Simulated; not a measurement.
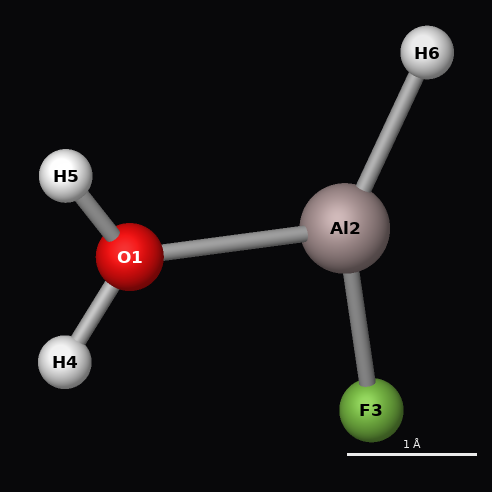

Atoms carry their numbers in the input. Charge +1, singlet. The geometry was computed by an optimisation with PBE0-D4/def2-TZVP. No frequency run is at hand to confirm it as a minimum.

### What is the geometry at Al2?

Al2 has 3 neighbours (O1 at 1.85, F3 at 1.61, H6 at 1.54 Å); the arrangement is trigonal planar.

### How are the neighbours of atom 1 arranged?

O1 has 3 neighbours (Al2 at 1.85, H4 at 0.97, H5 at 0.97 Å); the arrangement is trigonal planar.

The PBE0-D4/def2-TZVP run behind this (6 atoms in its input) took 11 s (wall time) on 2 threads of Arm Neoverse V1. The host was shared with other jobs. The program was a development build.
